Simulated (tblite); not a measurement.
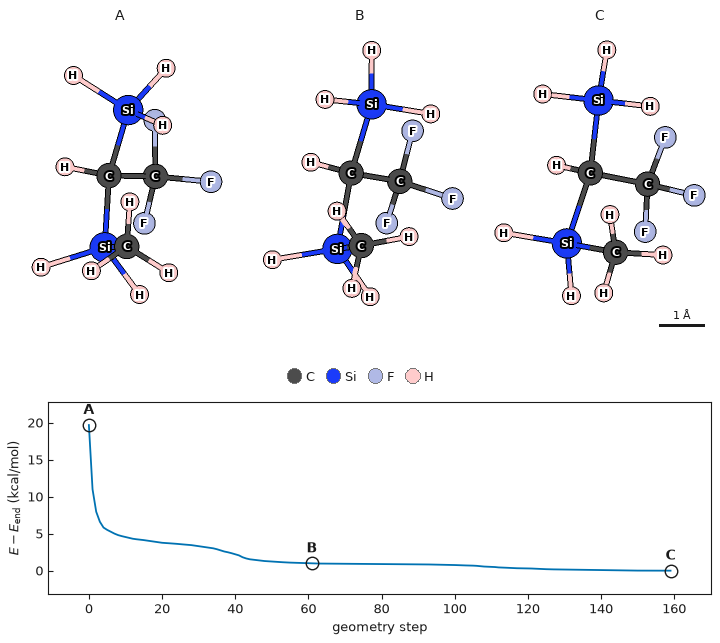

Frames of a relaxation of C₃H₉F₃Si₂, marked on the history of the run. A ball-and-stick model, seen from a free direction.

Method: tblite 0.8.0, GFN2-xTB geometry optimisation, gas phase. 

### Describe the path.

The energy falls by 19.7 kcal/mol in 159 geometry steps. The largest move after the best rigid fit is that of an H atom, 1.08 Å. Largest moves by element: H 1.08 Å, F 0.81 Å, C 0.48 Å, Si 0.41 Å. Among the contacts that change: C–Si 1.825 → 1.920 Å, C–Si 1.841 → 1.913 Å, C–C 1.536 → 1.485 Å, C–F 1.395 → 1.352 Å. Bond angles that change, for instance: F–C–F 113.8° → 105.0°, C–C–F 106.7° → 113.3°, C–Si–C 116.3° → 110.1°. Groups turn about C–Si by about 50°, C–Si by about 45°, C–Si by about 40°. Cost: 1.2 s on 1 thread of Arm Neoverse V1, with other jobs on the host. From step 0 to 61: H atoms move most (0.92 Å), energy −18.7 kcal/mol. From step 61 to 159: an H atom moves most (0.87 Å), energy −0.98 kcal/mol.

```json
{"step": "0", "E − E(0), kcal/mol": "0.00"}
{"step": "1", "E − E(0), kcal/mol": "-8.68"}
{"step": "2", "E − E(0), kcal/mol": "-11.71"}
{"step": "3", "E − E(0), kcal/mol": "-13.07"}
{"step": "4", "E − E(0), kcal/mol": "-13.85"}
{"step": "5", "E − E(0), kcal/mol": "-14.17"}
{"step": "6", "E − E(0), kcal/mol": "-14.42"}
{"step": "7", "E − E(0), kcal/mol": "-14.67"}
{"step": "8", "E − E(0), kcal/mol": "-14.87"}
{"step": "9", "E − E(0), kcal/mol": "-15.01"}
{"step": "10", "E − E(0), kcal/mol": "-15.13"}
{"step": "18", "E − E(0), kcal/mol": "-15.78"}
{"step": "26", "E − E(0), kcal/mol": "-16.14"}
{"step": "34", "E − E(0), kcal/mol": "-16.66"}
{"step": "41", "E − E(0), kcal/mol": "-17.61"}
{"step": "49", "E − E(0), kcal/mol": "-18.41"}
{"step": "57", "E − E(0), kcal/mol": "-18.62"}
{"step": "65", "E − E(0), kcal/mol": "-18.73"}
{"step": "73", "E − E(0), kcal/mol": "-18.77"}
{"step": "81", "E − E(0), kcal/mol": "-18.80"}
{"step": "88", "E − E(0), kcal/mol": "-18.82"}
{"step": "96", "E − E(0), kcal/mol": "-18.87"}
{"step": "104", "E − E(0), kcal/mol": "-18.98"}
{"step": "112", "E − E(0), kcal/mol": "-19.24"}
{"step": "120", "E − E(0), kcal/mol": "-19.38"}
{"step": "128", "E − E(0), kcal/mol": "-19.51"}
{"step": "135", "E − E(0), kcal/mol": "-19.54"}
{"step": "143", "E − E(0), kcal/mol": "-19.62"}
{"step": "151", "E − E(0), kcal/mol": "-19.67"}
{"step": "159", "E − E(0), kcal/mol": "-19.68"}
```
